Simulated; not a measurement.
# Au2S: one candidate structure, part 4 of 4

Where does Au2S go from the start given, BeCl2 type (Ibam, No. 72)?

DFT PBE, scalar-relativistic, plane waves, PAW. Earlier steps stand in the parts before.

## (5) Full relaxation

File input.yaml:

```yaml
crystal:
  lattice:
    - [-2.4346239734, 5.6926658327, 2.4446608321]
    - [2.4346239734, -5.6926658327, 2.4446608321]
    - [2.4346239734, 5.6926658327, -2.4446608321]
  atoms:
    - { symbol: S, position: [0.25, 0.25, 0.0] }
    - { symbol: S, position: [0.75, 0.75, 0.0] }
    - { symbol: Au, position: [0.1906269161, 0.1802402255, 0.3708671416] }
    - { symbol: Au, position: [0.8093730839, 0.8197597745, 0.6291328584] }
    - { symbol: Au, position: [0.3093730839, 0.6802402255, 0.9896133094] }
    - { symbol: Au, position: [0.6906269161, 0.3197597745, 0.0103866906] }
basis:
  ecutwfc: 420
kpoints:
  mp_grid: { grid: [12, 12, 12] }
hamiltonian:
  xc: pbe
scf:
  occupations: { method: gaussian, width: 0.1 }
output:
  forces: true
  stress: true
  eigenvalues: true
relax:
  adjacent_minimum: "off"
  f_tol: 0.01
  max_steps: 80
  cell: { stress_tol: 0.05 }
```

On the command line:

```
$ dft run input.yaml --threads 1 --pin off --max-ram 2560MiB --backend cpu --events-out ev --progress --plain --runs-dir out
```

Standard output:

```text
Warning: RAYON_NUM_THREADS=1 ignored (pool sized by the plan → 1); use --threads N
Engine: dft, aarch64-unknown-linux-gnu
Pseudopotentials: kind: paw
Pseudopotential: S, paw, valence charge 6, recommended cutoff 420 eV (normal), S.paw
Pseudopotential: Au, paw, valence charge 19, recommended cutoff 420 eV (normal), Au.paw
Functional definition: PBE
  parameter kappa = 0.804
  parameter beta = 0.06672455060314922
  exchange = pbe_x(kappa = kappa, mu = beta*pi^2/3)
  correlation = pbe_c(beta = beta)
Crystal: 6 atoms, lattice volume = 135.527 Å³
Basis set: ecut = 420 eV, 2631 PW (Γ), exchange–correlation on 90×90×90 points (8 copies of the dense FFT grid, shifted against one another)
Bands: 53, of which v1, the nominal top of the filled ones, is band 44 counted from 1 (43 counted from 0)
Symmetry: 8 space group operations
Space group: Ibam (ITA 72), of the structure as read, at distance tolerance 5.1e-5 Å
k-points: 280 of 1728
Non-local potential: S, projectors of the file, l = 0: 2, l = 1: 2, l = 2: 2
Non-local potential: Au, projectors of the file, l = 0: 3, l = 1: 2, l = 2: 2, l = 3: 1
PAW form: soft (Blöchl's): semilocal exchange-correlation on the pseudo side does not see the compensation charge
PAW one-centre angular grid: S, 110 points (default); XC on 64 Gauss nodes
PAW one-centre angular grid: Au, 590 points (default); XC on 64 Gauss nodes
Initial density: superposition of atomic densities (neutral atoms: chi_scale 0, normalization atom), corrected by the library's trained network
Initial wavefunctions: pseudopotential atomic-orbital guess
Functional: x = pbe(κ = 0.804, μ = 0.2195149727645171), c = pbe(β = 0.06672455060314922)
SCF iter   1: F=—  HF=-54399.003145 eV  |F-HF|=—  |Δ(HF+E_count)|=         —  Δρ=3.30e-3  dr2=2.13e-2  ethr=1.77e-3  ⟨swp⟩=6.6  Hψ=57273  notcnv=0  defer=130
preconditioner: auto → LDOS  [metal: Δε(μ)=0.006 eV  Ē_g=8.491 eV  σ=0.100 eV  W_gap=0.03  n_scr=32 (ndim 8)  ℏωp=23.9 eV  f_vac=0.137  D(μ)=2.92/eV (n_scr^D=14)  β→1.0]
SCF iter   2: F=—  HF=-54399.007106 eV  |F-HF|=—  |Δ(HF+E_count)|=   3.96e-3  Δρ=2.08e-3  dr2=1.07e-2  ethr=2.42e-5  ⟨swp⟩=2.0  Hψ=25157  notcnv=0  defer=261
SCF iter   3: F=—  HF=-54399.003933 eV  |F-HF|=—  |Δ(HF+E_count)|=   3.17e-3  Δρ=5.43e-4  dr2=6.04e-4  ethr=1.21e-5  ⟨swp⟩=2.0  Hψ=21758  notcnv=0  defer=261
SCF iter   4: F=—  HF=-54399.003832 eV  |F-HF|=—  |Δ(HF+E_count)|=   1.01e-4  Δρ=1.23e-4  dr2=2.71e-5  ethr=6.86e-7  ⟨swp⟩=2.0  Hψ=21327  notcnv=0  defer=261
SCF iter   5: F=—  HF=-54399.003809 eV  |F-HF|=—  |Δ(HF+E_count)|=   2.35e-5  Δρ=2.92e-5  dr2=1.38e-6  ethr=3.08e-8  ⟨swp⟩=2.0  Hψ=21387  notcnv=0  defer=261
SCF iter   6: F=-54399.003810 eV  HF=-54399.003810 eV  |F-HF|=1.45e-8  |Δ(HF+E_count)|=   5.75e-7  Δρ=8.73e-6  dr2=7.02e-8  ethr=1.14e-10  ⟨swp⟩=9.3  Hψ=74328  notcnv=0
SCF 1 converged in 6 iterations: F = -54399.003810 eV  dr2 = 7.02e-8
relax step   1: F+E_penalty+E_count = -54399.00380953 eV  Δ(F+E_penalty+E_count) = +0.000e0 eV  max|allowed force component| = 1.197e-2 eV/Å  Δτ_max = 0.0000 Å  P = -0.002 GPa  Ω = 135.527 Å³  (6 SCF iters, dr2 threshold 1.00e-7 eV, accepted)
Crystal: 6 atoms, lattice volume = 135.673 Å³
Initial density: handed on by an earlier stage of this run
Initial wavefunctions: those handed on with the density
iter 1 solved again at ethr=3.10e-7 eV; its pass at ethr=3.10e-3 eV (dr2=2.73e-4 eV) is discarded
SCF iter   1: F=—  HF=-54399.004776 eV  |F-HF|=—  |Δ(HF+E_count)|=         —  Δρ=2.78e-4  dr2=1.40e-4  ethr=3.10e-7  ⟨swp⟩=3.0  Hψ=67558  notcnv=0
preconditioner: auto → LDOS  [metal: Δε(μ)=0.003 eV  Ē_g=8.480 eV  σ=0.100 eV  W_gap=0.02  n_scr=32 (ndim 8)  ℏωp=23.9 eV  f_vac=0.140  D(μ)=2.97/eV (n_scr^D=14)  β→1.0]
SCF iter   2: F=—  HF=-54399.004722 eV  |F-HF|=—  |Δ(HF+E_count)|=   5.40e-5  Δρ=9.20e-5  dr2=1.10e-5  ethr=1.59e-7  ⟨swp⟩=2.3  Hψ=22209  notcnv=0
SCF iter   3: F=—  HF=-54399.004720 eV  |F-HF|=—  |Δ(HF+E_count)|=   1.89e-6  Δρ=5.05e-5  dr2=3.60e-6  ethr=1.25e-8  ⟨swp⟩=2.1  Hψ=25550  notcnv=0
SCF iter   4: F=—  HF=-54399.004719 eV  |F-HF|=—  |Δ(HF+E_count)|=   1.01e-6  Δρ=1.60e-5  dr2=2.97e-7  ethr=4.09e-9  ⟨swp⟩=2.1  Hψ=21472  notcnv=0
SCF iter   5: F=-54399.004719 eV  HF=-54399.004719 eV  |F-HF|=1.53e-8  |Δ(HF+E_count)|=   9.41e-8  Δρ=4.36e-6  dr2=2.22e-8  ethr=2.93e-10  ⟨swp⟩=4.5  Hψ=49989  notcnv=0
SCF 2 converged in 5 iterations: F = -54399.004719 eV  dr2 = 2.22e-8
relax step   2: F+E_penalty+E_count = -54399.00471876 eV  Δ(F+E_penalty+E_count) = -9.092e-4 eV  max|allowed force component| = 1.930e-2 eV/Å  Δτ_max = 0.0015 Å  P = -0.037 GPa  Ω = 135.673 Å³  energy of the carried Pulay correction = -2.965e-5 eV  (5 SCF iters, dr2 threshold 2.58e-7 eV, accepted)
Crystal: 6 atoms, lattice volume = 136.003 Å³
Basis set: ecut = 420 eV, 2643 PW (Γ), exchange–correlation on 90×90×90 points (8 copies of the dense FFT grid, shifted against one another)
iter 1 solved again at ethr=3.26e-6 eV; its pass at ethr=3.10e-3 eV (dr2=2.87e-3 eV) is discarded
SCF iter   1: F=—  HF=-54399.007553 eV  |F-HF|=—  |Δ(HF+E_count)|=         —  Δρ=1.85e-3  dr2=3.09e-3  ethr=3.26e-6  ⟨swp⟩=2.0  Hψ=72163  notcnv=0
preconditioner: auto → LDOS  [metal: Δε(μ)=0.002 eV  Ē_g=8.494 eV  σ=0.100 eV  W_gap=0.01  n_scr=32 (ndim 8)  ℏωp=23.8 eV  f_vac=0.145  D(μ)=3.00/eV (n_scr^D=14)  β→1.0]
SCF iter   2: F=—  HF=-54399.007298 eV  |F-HF|=—  |Δ(HF+E_count)|=   2.55e-4  Δρ=7.87e-4  dr2=1.26e-3  ethr=3.26e-6  ⟨swp⟩=2.5  Hψ=24814  notcnv=0
SCF iter   3: F=—  HF=-54399.006873 eV  |F-HF|=—  |Δ(HF+E_count)|=   4.25e-4  Δρ=2.16e-4  dr2=7.25e-5  ethr=1.44e-6  ⟨swp⟩=2.1  Hψ=22113  notcnv=0
SCF iter   4: F=—  HF=-54399.006821 eV  |F-HF|=—  |Δ(HF+E_count)|=   5.13e-5  Δρ=5.44e-5  dr2=5.46e-6  ethr=8.24e-8  ⟨swp⟩=2.0  Hψ=23525  notcnv=0
SCF iter   5: F=—  HF=-54399.006820 eV  |F-HF|=—  |Δ(HF+E_count)|=   1.28e-6  Δρ=1.28e-5  dr2=2.88e-7  ethr=6.21e-9  ⟨swp⟩=2.0  Hψ=21912  notcnv=0
SCF iter   6: F=-54399.006820 eV  HF=-54399.006820 eV  |F-HF|=5.09e-10  |Δ(HF+E_count)|=   1.95e-8  Δρ=3.60e-6  dr2=1.68e-8  ethr=2.11e-10  ⟨swp⟩=5.4  Hψ=55065  notcnv=0
SCF 3 converged in 6 iterations: F = -54399.006820 eV  dr2 = 1.68e-8
relax step   3: F+E_penalty+E_count = -54399.00681996 eV  Δ(F+E_penalty+E_count) = -2.101e-3 eV  max|allowed force component| = 2.505e-2 eV/Å  Δτ_max = 0.0210 Å  P = +0.285 GPa  Ω = 136.003 Å³  energy of the carried Pulay correction = -9.629e-5 eV  (6 SCF iters, dr2 threshold 1.86e-7 eV, accepted)
[... 10 lines left out ...]
relax step   4: F+E_penalty+E_count = -54399.00858409 eV  Δ(F+E_penalty+E_count) = -1.764e-3 eV  max|allowed force component| = 2.627e-2 eV/Å  Δτ_max = 0.0174 Å  P = -0.102 GPa  Ω = 137.297 Å³  energy of the carried Pulay correction = -3.566e-4 eV  (5 SCF iters, dr2 threshold 3.75e-7 eV, accepted)
[... 11 lines left out ...]
relax step   5: F+E_penalty+E_count = -54399.00591725 eV  Δ(F+E_penalty+E_count) = +2.667e-3 eV  max|allowed force component| = 7.472e-2 eV/Å  Δτ_max = 0.0424 Å  P = +0.312 GPa  Ω = 138.107 Å³  energy of the carried Pulay correction = -5.183e-4 eV  (6 SCF iters, dr2 threshold 1.18e-7 eV, rejected (line search))
[... 13 lines left out ...]
relax step   6: F+E_penalty+E_count = -54399.00967938 eV  Δ(F+E_penalty+E_count) = -1.095e-3 eV  max|allowed force component| = 1.007e-2 eV/Å  Δτ_max = 0.0128 Å  P = -0.034 GPa  Ω = 137.565 Å³  energy of the carried Pulay correction = -4.103e-4 eV  (8 SCF iters, accepted)
[... 10 lines left out ...]
relax step   7: F+E_penalty+E_count = -54399.00982060 eV  Δ(F+E_penalty+E_count) = -1.412e-4 eV  max|allowed force component| = 1.402e-3 eV/Å  Δτ_max = 0.0066 Å  P = -0.001 GPa  Ω = 137.716 Å³  energy of the carried Pulay correction = -4.405e-4 eV  (6 SCF iters, dr2 threshold 1.48e-8 eV, accepted)
Basis set: ecut = 420 eV, 2689 PW (Γ), exchange–correlation on 96×96×96 points (8 copies of the dense FFT grid, shifted against one another)
Initial wavefunctions: pseudopotential atomic-orbital guess (no wavefunctions were taken with the density)
iter 1 solved again at ethr=1.14e-7 eV; its pass at ethr=3.10e-3 eV (dr2=1.01e-4 eV) is discarded
SCF iter   1: F=—  HF=-54399.008380 eV  |F-HF|=—  |Δ(HF+E_count)|=         —  Δρ=2.09e-4  dr2=1.97e-6  ethr=1.14e-7  ⟨swp⟩=3.8  Hψ=97031  notcnv=0
preconditioner: auto → LDOS  [metal: Δε(μ)=0.007 eV  Ē_g=8.464 eV  σ=0.100 eV  W_gap=0.04  n_scr=32 (ndim 8)  ℏωp=23.7 eV  f_vac=0.155  D(μ)=3.10/eV (n_scr^D=14)  β→1.0]
SCF iter   2: F=—  HF=-54399.010196 eV  |F-HF|=—  |Δ(HF+E_count)|=   1.82e-3  Δρ=1.16e-5  dr2=1.37e-7  ethr=2.24e-9  ⟨swp⟩=3.0  Hψ=32453  notcnv=0
SCF iter   3: F=—  HF=-54399.010196 eV  |F-HF|=—  |Δ(HF+E_count)|=   7.63e-8  Δρ=4.95e-6  dr2=3.43e-8  ethr=1.56e-10  ⟨swp⟩=2.3  Hψ=26499  notcnv=0
SCF iter   4: F=—  HF=-54399.010196 eV  |F-HF|=—  |Δ(HF+E_count)|=   4.30e-8  Δρ=1.37e-6  dr2=2.42e-9  ethr=3.90e-11  ⟨swp⟩=2.4  Hψ=24216  notcnv=0
SCF iter   5: F=—  HF=-54399.010196 eV  |F-HF|=—  |Δ(HF+E_count)|=   3.51e-9  Δρ=3.03e-7  dr2=2.49e-10  ethr=2.75e-12  ⟨swp⟩=2.0  Hψ=22005  notcnv=0
SCF iter   6: F=-54399.010196 eV  HF=-54399.010196 eV  |F-HF|=7.28e-12  |Δ(HF+E_count)|=  2.55e-10  Δρ=1.43e-7  dr2=3.14e-11  ethr=1.00e-12  ⟨swp⟩=6.2  Hψ=54882  notcnv=0
SCF 8 converged in 6 iterations: F = -54399.010196 eV  dr2 = 3.14e-11
relax step   8: F+E_penalty+E_count = -54399.01019574 eV  Δ(F+E_penalty+E_count) = -3.751e-4 eV  max|allowed force component| = 1.377e-3 eV/Å  Δτ_max = 0.0000 Å  P = -0.004 GPa  Ω = 137.716 Å³  stress off target by 7.48e-3 GPa  SCF on the basis re-selected at this cell (its energy is not comparable with the rows above)  (6 SCF iters)
basis re-selected at this cell: Δ(F+E_penalty+E_count) = -3.751e-4 eV, ΔP = -0.002 GPa vs the last step (what re-selecting the basis moved, of the pressure what is left beyond the Pulay correction that the steps carried, after the strain that the cell walked since its last selection, with what the two solves' SCF thresholds leave and, on support functions, any second-order correction that the steps lacked; it is no measure of the basis error at this ecutwfc). The dense FFT grid was sized anew with the basis: this SCF ran on 48×48×48 points, the steps before it on 45×45×45, so part of this shift can come from that change (see relax.cell in the input reference). This SCF's stress stands 7.48e-3 GPa from its target on what of the cell is left free (relax.cell.stress_tol is 5.00e-2 GPa) and its largest allowed force component is 1.38e-3 eV/Å (relax.f_tol is 1.00e-2 eV/Å): within both
SCF converged after 6 iterations
Free energy (F): -54399.010196 eV
Harris-Foulkes:  -54399.010196 eV  (|F-HF|=7.28e-12)
Internal energy: -54398.994703 eV  (E = F + TS)
E sigma→0 (E₀):  -54399.002450 eV
Entropy (-TS):   -0.015492 eV (-2.582 meV/atom)
Fermi energy:    10.656639 eV
--- Per-component energies (eV) ---
  E_band       = -1493.565346
  E_kinetic    = 2626.205107
  E_local      = -12688.761232  (includes V_loc(G=0)·N_el)
  E_nonlocal   = 356.673614
  E_hartree    = 5469.580737
  E_xc         = -1101.312614
  E_vxc        = -1268.968486  (∫ρ·V_xc dr)
  E_paw        = -40028.154847  (= ΣΔE_a)
  E_vpaw       = -1457.881376  (= ΣTr[D̂ρ^β])
  E_aug_tail   = 0.005760  (compensation charges beyond the density's cutoff)
  E_ewald      = -9033.231227
  E_smearing   = -0.015492  (= −TS)
  E_closure    = 0.000000  (closes the sum)
  Σ components = -54399.010196   (vs F -54399.010196, Δ=0.00e0)
--- Forces (eV/Å), atoms counted from 1 ---
  atom   1  S     -0.00000000     0.00000000     0.00000000
  atom   2  S      0.00000000    -0.00000000    -0.00000000
  atom   3  Au    -0.00137682    -0.00046074     0.00000000
  atom   4  Au     0.00137682     0.00046074    -0.00000000
  atom   5  Au    -0.00137682     0.00046074    -0.00000000
  atom   6  Au     0.00137682    -0.00046074     0.00000000
  max |Σ_I F_I| component: 2.60e-18 eV/Å
--- Stress (GPa, compression-positive) ---
       -0.007479       0.000000       0.000000
        0.000000      -0.003427      -0.000000
        0.000000      -0.000000       0.000278
  P = ⅓ Tr σ = -0.0035 GPa (-0.035 kbar)
--- Band table (eV; the first three rows and the last of 280) ---
  k-point 0: bands = ["-94.2866", "-94.2783", "-94.2773", "-94.2752", "-45.8643", "-45.8089", "-45.8085", "-45.7893", "-45.7859", "-45.7549", "-45.7413", "-45.7076", "-45.6748", "-45.6592", "-45.6205", "-45.6092", "-4.3622", "-0.1170", "3.3130", "4.0478", "4.4322", "5.2227", "5.3390", "5.4521", "5.8816", "5.8941", "6.2372", "6.4448", "6.5640", "6.7098", "7.0237", "7.3821", "7.6332", "7.6426", "7.6624", "7.7462", "7.9181", "8.3935", "8.4280", "8.7130", "8.7440", "8.9053", "9.3556", "10.7169", "13.0375", "13.5675", "13.7813", "15.4685", "15.5131", "15.9162", "15.9998", "18.2157", "18.3409"]
  k-point 1: bands = ["-94.2865", "-94.2782", "-94.2775", "-94.2752", "-45.8634", "-45.8089", "-45.8069", "-45.7922", "-45.7864", "-45.7525", "-45.7424", "-45.7080", "-45.6740", "-45.6583", "-45.6218", "-45.6097", "-4.3593", "-0.1157", "3.3070", "3.9854", "4.4980", "5.2266", "5.3527", "5.4766", "5.8306", "5.9339", "6.2396", "6.4572", "6.5600", "6.7253", "7.0391", "7.3255", "7.4116", "7.6144", "7.6677", "7.8898", "7.9922", "8.3671", "8.4169", "8.7603", "8.7616", "8.7732", "9.5873", "10.7140", "12.3194", "13.7728", "14.3006", "15.5201", "15.5801", "15.9050", "15.9245", "17.8804", "18.2922"]
  k-point 2: bands = ["-94.2861", "-94.2781", "-94.2780", "-94.2752", "-45.8608", "-45.8081", "-45.8031", "-45.7991", "-45.7877", "-45.7469", "-45.7454", "-45.7092", "-45.6717", "-45.6554", "-45.6254", "-45.6115", "-4.3511", "-0.1121", "3.2913", "3.8693", "4.6286", "5.2425", "5.3877", "5.5437", "5.7929", "5.9091", "6.2343", "6.5310", "6.5463", "6.7700", "7.0755", "7.1642", "7.2017", "7.4938", "7.6388", "8.0732", "8.0962", "8.2809", "8.4474", "8.6115", "8.8250", "8.8732", "9.9807", "10.7120", "11.5072", "13.7450", "14.9218", "15.5420", "15.7166", "15.9515", "16.0125", "17.4366", "17.9848"]
  k-point 279: bands = ["-94.2866", "-94.2783", "-94.2773", "-94.2752", "-45.8643", "-45.8089", "-45.8084", "-45.7893", "-45.7858", "-45.7549", "-45.7414", "-45.7076", "-45.6749", "-45.6592", "-45.6205", "-45.6092", "-4.3115", "-0.1036", "2.7293", "3.1364", "5.2215", "5.3478", "5.7269", "5.8137", "5.8726", "5.9883", "6.2645", "6.3688", "6.4733", "6.5980", "6.8017", "7.3576", "7.4041", "7.4562", "7.7431", "7.9743", "8.1409", "8.2332", "8.4057", "8.6238", "8.8752", "10.4357", "10.9163", "11.6404", "11.8694", "12.6963", "13.3115", "13.3524", "13.9341", "15.7581", "15.8755", "17.3932", "17.4533"]
--- Relaxed structure (7 steps of the walk, 6 accepted, 1 SCFs on fresh bases) ---
  F+E_penalty+E_count = -54399.01019574 eV   max|allowed force component| = 1.377e-3 eV/Å   (the final SCF, on the basis selected at the relaxed cell)
  cell:  # Å, volume = 137.7163 Å³
    - [-2.4776903242856876, 5.812026870885595, 2.3908417820100465]
    - [2.4776903242856876, -5.812026870885595, 2.3908417820100465]
    - [2.4776903242856876, 5.812026870885595, -2.3908417820100465]
  atoms:
    - { symbol: S, position: [0.25000000000000006, 0.25000000000000006, -1.2697064425804638e-20] }
    - { symbol: S, position: [0.75, 0.75, -1.2697064425804659e-20] }
    - { symbol: Au, position: [0.19353005147350738, 0.17133063611382482, 0.3648606875873322] }
    - { symbol: Au, position: [0.8064699485264928, 0.8286693638861753, 0.6351393124126679] }
    - { symbol: Au, position: [0.3064699485264928, 0.671330636113825, 0.9778005846403178] }
    - { symbol: Au, position: [0.6935300514735075, 0.3286693638861753, 0.02219941535968256] }
```

It took 10 min on 1 thread of Arm Neoverse V2, shared host; peak memory 1.4 GiB.

Relaxation path:

| step | E - E(step 1) (eV/cell) | largest force component (eV/Å) | pressure (GPa) | volume (Å³) |
| --- | --- | --- | --- | --- |
| 1 | 0.0000 | 0.0120 | 0.00 | 135.53 |
| 2 | -0.0009 | 0.0193 | -0.04 | 135.67 |
| 3 | -0.0030 | 0.0251 | 0.28 | 136.00 |
| 4 | -0.0048 | 0.0263 | -0.10 | 137.30 |
| 5 | -0.0021 | 0.0747 | 0.31 | 138.11 |
| 6 | -0.0059 | 0.0101 | -0.03 | 137.56 |
| 7 | -0.0060 | 0.0014 | 0.00 | 137.72 |
| 8 | -0.0064 | 0.0014 | 0.00 | 137.72 |

Step 1 is the start. Step 8 repeats the geometry before it on a plane-wave basis chosen anew for that cell, so its energy need not be comparable with the rows above. Step 5 was tried and not accepted.

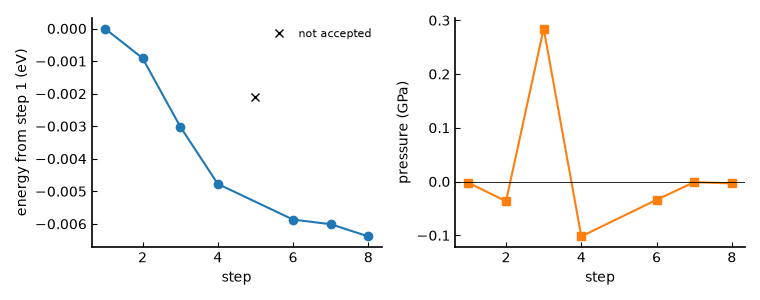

Energy and pressure along the relaxation.

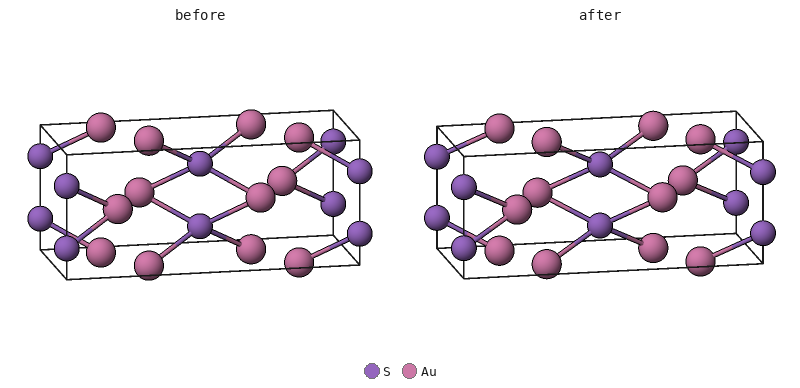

The structure before (left) and after (right) the relaxation, drawn at the same scale.

Lengths and angles in the start's conventional setting:

|  | before | after | change |
| --- | --- | --- | --- |
| a (Å) | 4.869 | 4.955 | +1.8 % |
| b (Å) | 11.385 | 11.624 | +2.1 % |
| c (Å) | 4.889 | 4.782 | -2.2 % |
| volume (Å³/atom) | 22.59 | 22.95 | +1.6 % |
| shortest distance (Å) | 2.445 | 2.391 | -2.2 % |
| space group (0.01 Å) | Ibam | Ibam | same |

Forces and stress were held to the start's 8 operations: a distortion of lower symmetry was not tested.

## (6) Changing settings: ecutwfc 350 eV

File input.yaml:

```yaml
crystal:
  lattice:
    - [-2.4776903243, 5.8120268709, 2.390841782]
    - [2.4776903243, -5.8120268709, 2.390841782]
    - [2.4776903243, 5.8120268709, -2.390841782]
  atoms:
    - { symbol: S, position: [0.25, 0.25, 0.0] }
    - { symbol: S, position: [0.75, 0.75, 0.0] }
    - { symbol: Au, position: [0.1935300515, 0.1713306361, 0.3648606876] }
    - { symbol: Au, position: [0.8064699485, 0.8286693639, 0.6351393124] }
    - { symbol: Au, position: [0.3064699485, 0.6713306361, 0.9778005846] }
    - { symbol: Au, position: [0.6935300515, 0.3286693639, 0.0221994154] }
basis:
  ecutwfc: "350 eV"
kpoints:
  mp_grid: { grid: [12, 12, 12] }
hamiltonian:
  xc: pbe
scf:
  occupations: { method: gaussian, width: 0.1 }
output:
  forces: true
  eigenvalues: true
  stress: true
```

On the command line:

```
$ dft run input.yaml --threads 1 --pin off --max-ram 2560MiB --backend cpu --events-out ev --progress --plain --runs-dir out
```

Standard output (excerpt; [...] marks lines left out):

```text
Warning: basis.ecutwfc = 350 eV is below the records' recommended 420 eV, and the density's cutoff is lower with it unless basis.ecutrho_ratio is high enough to keep the records' density cutoff: compare with a run at a higher cutoff
Warning: RAYON_NUM_THREADS=1 ignored (pool sized by the plan → 1); use --threads N
[...]
[... 4 set-up lines as earlier in the session ...]
[...]
--- Forces (eV/Å), atoms counted from 1 ---
  atom   1  S     -0.00000000     0.00000000     0.00000000
  atom   2  S      0.00000000    -0.00000000    -0.00000000
  atom   3  Au    -0.00017744     0.00046115     0.00000000
  atom   4  Au     0.00017744    -0.00046115    -0.00000000
  atom   5  Au    -0.00017744    -0.00046115    -0.00000000
  atom   6  Au     0.00017744     0.00046115     0.00000000
[...]
--- Stress (GPa, compression-positive) ---
       -0.012844       0.000000       0.000000
        0.000000       0.002105      -0.000000
        0.000000      -0.000000       0.003714
  P = ⅓ Tr σ = -0.0023 GPa (-0.023 kbar)
--- Band table (eV; the first three rows and the last of 280) ---
[...]
```

Wall time 54 s (1 thread of Arm Neoverse V2, shared host); peak memory 1.1 GiB.

```tsv
run	ending	energy change	pressure (GPa)	gap (eV)	force (eV/Å)	cycles	time
step 5	converged	0	0.0	0.00	0.00	-	10 min
variant	converged	+3.7 meV/atom	0.0	0.00	0.00	6	54 s
```

Changing the cutoff moves the energy by +3.7 meV/atom. The lower cutoff gives the higher energy: the smaller basis describes the state less well. The log warns that the cutoff is under what these potentials recommend, so the shift is basis error. The variant is not converged in its settings.

## (7) Results

The summary covers parts 1 to 4. Changes of volume or cell count from the first structure of part 1.

Formation energies count from the elements, computed with the same settings in runs not shown here.

| quantity | value |
| --- | --- |
| cell (conventional) | a = 4.955 Å, b = 11.624 Å, c = 4.782 Å, α = 90.00°, β = 90.00°, γ = 90.00° |
| space group | Ibam (No. 72) |
| volume | 22.95 Å³/atom |
| gap on the mesh | none (metal) |
| formation energy from the elements | +0.404 eV/atom |

The space group stayed Ibam, and from the first guess the volume went from 23.13 to 22.95 Å³/atom. The formation energy of +0.40 eV/atom is positive, so the elements lie lower than this structure; another structure of the compound can lie lower. The runs treat Au without spin-orbit coupling.
